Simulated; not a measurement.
# Where Cl sits on Al(111)

Cl atoms on one face of an Al(111) slab of four planes, one for every nine atoms of the outermost plane. The atoms were relaxed with PBE. Deeper planes are drawn paler.

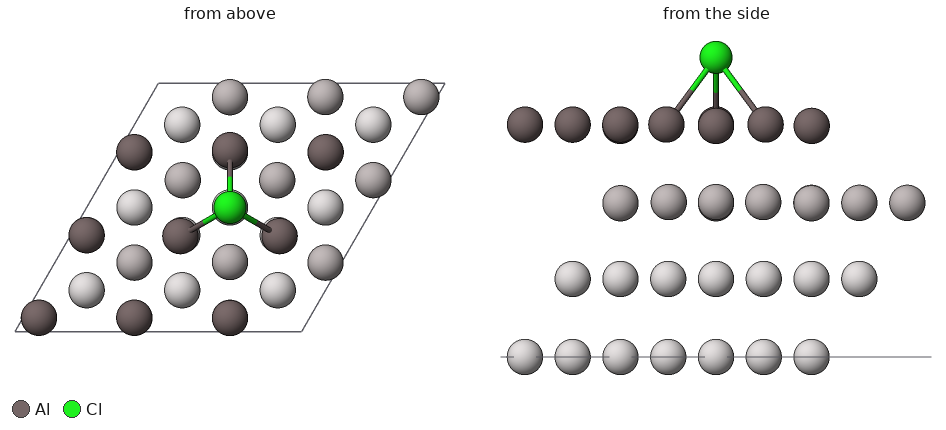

Each Cl sits in a hollow between three atoms, 2.03 Å above the outermost plane of Al, with Cl–Al distances of 2.64 Å. No atom of the second plane lies below it, which makes it the fcc hollow. Whether another site would be lower in energy isn't told by this run.

Measured cost: 3.1 min on 2 threads of Arm Neoverse V1, shared host (relaxation of atoms, PBE, Al36Cl, 37 atoms, k-mesh 4×4×1, cutoff 420 eV).
